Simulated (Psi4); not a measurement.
**ZnNH3 (SMILES [NH2][ZnH]) at CCSD/def2-SVPD**

Aim: the vertical ionisation energy of ZnNH3 at CCSD/def2-SVPD, from 2 runs. 

The results are computed with Psi4 1.11.

2 further runs of the same task are left out: 2 set aside as unsound or not needed.

**1. The structure to begin with**

The species is ZnNH3 (5 atoms), meant as a singlet with charge 0. SMILES: `[NH2][ZnH]`. The shape is that of a PBE0-D4/def2-TZVP optimisation.

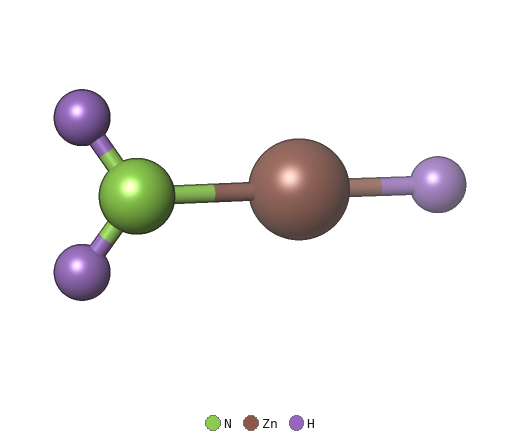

The structure, seen from a chosen angle (nitrogen green, zinc brown, hydrogen purple).

**2. The energy at CCSD/def2-SVPD**

File h3nzn.json:

```json
{
  "schema_name": "qcschema_input",
  "schema_version": 1,
  "molecule": {
    "schema_name": "qcschema_molecule",
    "schema_version": 2,
    "symbols": ["N", "Zn", "H", "H", "H"],
    "geometry": [-0.27212056, -1.57565364, -0.12396603, 0.65176654, 1.73023324, -0.18405932, -1.9768425, -2.0996747, -0.79859826, 0.13832795, -2.65071884, 1.39650761, 1.55335487, 4.45691906, -0.36830762],
    "molecular_charge": 0,
    "molecular_multiplicity": 1,
    "fix_symmetry": "c1",
    "fix_com": true,
    "fix_orientation": true
  },
  "driver": "energy",
  "model": {
    "method": "ccsd",
    "basis": "def2-SVPD"
  },
  "keywords": {
    "puream": true,
    "e_convergence": 1e-09,
    "d_convergence": 1e-08,
    "scf_type": "pk",
    "num_frozen_docc": 6
  }
}
```

Started as:

```console
psi4 --qcschema h3nzn.json -n 1 --memory 1600MB
```

stdout:

```text
[...]
  Running in c1 symmetry.
[...]
  Nuclear repulsion =   93.442171565414753
[...]
  Multiplicity = 1
[...]
  Nalpha       = 20
  Nbeta        = 20
[...]
    Number of basis functions: 78
[...]
   @RHF iter   1: -1832.14044402868831   -2.76299e+00   2.73094e-02 DIIS/ADIIS
[...]
   @RHF iter  13: -1833.70774697733964   -9.32232e-12   4.66251e-09 DIIS
[...]
    Orbital Energies [Eh]
    ---------------------
    Doubly Occupied:
       1A   -353.307030     2A    -44.377919     3A    -38.955659
       4A    -38.955197     5A    -38.951337     6A    -15.512643
       7A     -5.657322     8A     -3.864871     9A     -3.863578
      10A     -3.861488    11A     -1.068853    12A     -0.809435
      13A     -0.809282    14A     -0.805977    15A     -0.805484
      16A     -0.801800    17A     -0.606440    18A     -0.505711
      19A     -0.427909    20A     -0.370725
[...]
  @RHF Final Energy: -1833.70774697733964
   => Energetics <=
    Nuclear Repulsion Energy =             93.4421715654147533
    One-Electron Energy =               -2745.6625164080514878
    Two-Electron Energy =                 818.5125978652970389
    Total Energy =                      -1833.7077469773396388
[...]
 Multipole Moments:
 ------------------------------------------------------------------------------------
     Multipole            Electronic (a.u.)      Nuclear  (a.u.)        Total (a.u.)
 ------------------------------------------------------------------------------------
 L = 1.  Multiply by 2.5417464519 to convert [e a0] to [Debye]
 Dipole X            :        -17.6241761           17.3629926           -0.2611835
 Dipole Y            :        -40.6158152           40.5839472           -0.0318679
 Dipole Z            :          6.4037304           -6.1599401            0.2437903
 Magnitude           :                                                    0.3587006
[...]
      * MP2 total energy                      = -1834.293987214688514
[...]
      * CCSD total energy                     = -1834.280007680762992
[...]
```

The result, in JSON:

```text
{
 "driver": "energy",
 "model": {
  "method": "ccsd",
  "basis": "def2-SVPD"
 },
 "success": true,
 "return_result": -1834.280007680763,
 "properties": {
  "calcinfo_nbasis": 78,
  "calcinfo_nmo": 78,
  "calcinfo_nalpha": 20,
  "calcinfo_nbeta": 20,
  "calcinfo_natom": 5,
  "nuclear_repulsion_energy": 93.44217156541475,
  "return_energy": -1834.280007680763,
  "scf_one_electron_energy": -2745.6625164080515,
  "scf_two_electron_energy": 818.512597865297,
  "scf_dipole_moment": [-0.26118354721624115, -0.0318679471733887, 0.24379032098878106],
  "scf_total_energy": -1833.7077469773396,
  "scf_iterations": 13,
  "mp2_same_spin_correlation_energy": -0.1845894238132243,
  "mp2_opposite_spin_correlation_energy": -0.4016508135406893,
  "mp2_singles_energy": -3.1607502649590727e-26,
  "mp2_doubles_energy": -0.5862402373539136,
  "mp2_correlation_energy": -0.5862402373539136,
  "mp2_total_energy": -1834.2939872146885,
  "ccsd_same_spin_correlation_energy": -0.16212809900606323,
  "ccsd_opposite_spin_correlation_energy": -0.4101326044222973,
  "ccsd_singles_energy": 0.0,
  "ccsd_doubles_energy": -0.5722607034283606,
  "ccsd_correlation_energy": -0.5722607034283612,
  "ccsd_total_energy": -1834.280007680763,
  "ccsd_iterations": 19
 }
}
```

Wall time 23 s (1 thread of Intel Xeon Platinum 8259CL at 2.50GHz (Skylake/Cascade Lake), shared host); peak memory 0.41 GiB.

**3. The doublet cation, same level**

File h3nzn.py:

```python
import psi4

psi4.set_memory(1600000000)
psi4.set_num_threads(1)
psi4.core.set_output_file('run.log', False)

m = psi4.geometry("""
1 2
N     -0.144000    -0.833800    -0.065600
Zn     0.344900     0.915600    -0.097400
H     -1.046100    -1.111100    -0.422600
H      0.073200    -1.402700     0.739000
H      0.822000     2.358500    -0.194900
symmetry c1
no_reorient
no_com
""")

psi4.set_options({
    'reference': 'uhf',
    'puream': True,
    'e_convergence': 1e-09,
    'd_convergence': 1e-08,
    'scf_type': 'pk',
    'num_frozen_docc': 6,
    'maxiter': 200,
})

E, wfn = psi4.energy("ccsd/def2-SVPD", return_wfn=True)
print(f'total energy {E:.8f} hartree = {E * 27.211386:.5f} eV')
```

Started as:

```console
python h3nzn.py
```

run.log:

```text
[...]
  Running in c1 symmetry.
[...]
  Nuclear repulsion =   93.442171476905997
[...]
  Multiplicity = 2
[...]
  Nalpha       = 20
  Nbeta        = 19
[...]
    Number of basis functions: 78
[...]
   @UHF iter   1: -1831.84598423823263   -2.46853e+00   2.75237e-02 ADIIS/DIIS
[...]
   @UHF iter  17: -1833.42496884551770   -7.95808e-12   8.23751e-09 DIIS
[...]
   @S^2 Observed:                7.588243529E-01
[...]
    Orbital Energies [Eh]
    ---------------------
    Alpha Occupied:
       1A   -353.554234     2A    -44.624990     3A    -39.202480
       4A    -39.202098     5A    -39.198720     6A    -15.922815
       7A     -5.906116     8A     -4.113128     9A     -4.111765
      10A     -4.111407    11A     -1.490114    12A     -1.070301
      13A     -1.061177    14A     -1.059087    15A     -1.056230
      16A     -1.056175    17A     -0.976065    18A     -0.874643
      19A     -0.848929    20A     -0.619787
    Alpha Virtual:
      21A     -0.127496    22A     -0.115387    23A     -0.107384
      24A     -0.025508    25A     -0.009854    26A      0.010320
[...]
  @UHF Final Energy: -1833.42496884551770
   => Energetics <=
    Nuclear Repulsion Energy =             93.4421714769059975
    One-Electron Energy =               -2734.7126222063652676
    Two-Electron Energy =                 807.8454818839416021
    Total Energy =                      -1833.4249688455176965
  UHF NO Occupations:
  HONO-2 :   18  A 1.9991676
  HONO-1 :   19  A 1.9972481
[...]
 Multipole Moments:
 ------------------------------------------------------------------------------------
     Multipole            Electronic (a.u.)      Nuclear  (a.u.)        Total (a.u.)
 ------------------------------------------------------------------------------------
 L = 1.  Multiply by 2.5417464519 to convert [e a0] to [Debye]
 Dipole X            :        -17.7513992           17.3629926           -0.3884066
 Dipole Y            :        -41.5387922           40.5839472           -0.9548449
 Dipole Z            :          6.3040696           -6.1599403            0.1441293
 Magnitude           :                                                    1.0408467
[...]
      * MP2 total energy                      = -1833.952739712314497
[...]
      * CCSD total energy                     = -1833.948069609109325
```

Standard output:

```text
total energy -1833.94806961 hartree = -49904.26883 eV
```

It took 71 s on 1 thread of Intel Xeon Platinum 8259CL at 2.50GHz (Skylake/Cascade Lake), shared host; peak memory 0.45 GiB.

**4. Results**

At CCSD/def2-SVPD, 6 core orbitals frozen:

| quantity | value |
| --- | --- |
| singlet ZnNH3: total energy | -1834.28001 Eh |
| singlet ZnNH3: HOMO energy (Hartree–Fock orbitals) | -10.09 eV |
| singlet ZnNH3: LUMO energy (Hartree–Fock orbitals) | 1.70 eV |
| singlet ZnNH3: HOMO–LUMO gap (Hartree–Fock orbitals) | 11.79 eV |
| singlet ZnNH3: correlation energy (6 core orbitals frozen) | -572.3 mEh |
| singlet ZnNH3: T1 diagnostic | 0.015 |
| doublet cation: total energy | -1833.94807 Eh |
| doublet cation: HOMO energy (Hartree–Fock orbitals) (highest over α and β) | -16.87 eV |
| doublet cation: LUMO energy (Hartree–Fock orbitals) (lowest over α and β) | -6.19 eV |
| doublet cation: correlation energy (6 core orbitals frozen) | -523.1 mEh |
| doublet cation: ⟨S²⟩ of the reference determinant | 0.759 |
| doublet cation: T1 diagnostic | 0.020 |
| vertical ionisation energy (to the doublet cation) | 9.032 eV |

The vertical ionisation energy comes to 9.03 eV (872 kJ/mol).
